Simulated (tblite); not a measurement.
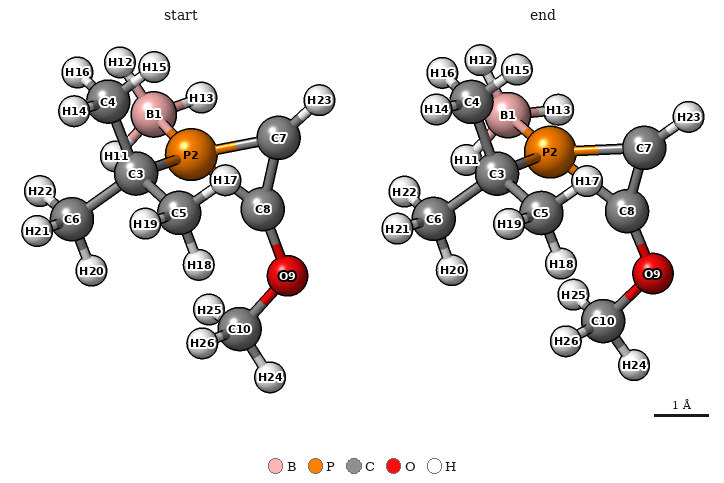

The structure of C$_{7}$H$_{16}$BOP before (left) and after (right) a relaxation, at one scale.

Style: ball-and-stick. Shown from a free direction.

All numbers below come from GFN2-xTB geometry optimisation, gas phase (tblite 0.8.0). 

Question: Summarise the run.

Answer: H23 moves most after the best rigid fit: 0.35 Å. By element the largest moves are H 0.35 Å, C 0.22 Å, B 0.20 Å, O 0.19 Å, P 0.10 Å. Among the contacts that change: C7–C8 1.467 → 1.328 Å, P2–C7 1.689 → 1.821 Å, P2–C8 1.701 → 1.814 Å, C8–O9 1.394 → 1.318 Å. Bond angles that change, for instance: B1–P2–C7 115.3° → 126.1°, C3–P2–C7 116.7° → 108.2°, C7–P2–C8 51.3° → 42.9°. The energy falls by 1.339 eV in 85 geometry steps. Cost: 1.4 s on 1 thread of Arm Neoverse N1 (shared host).
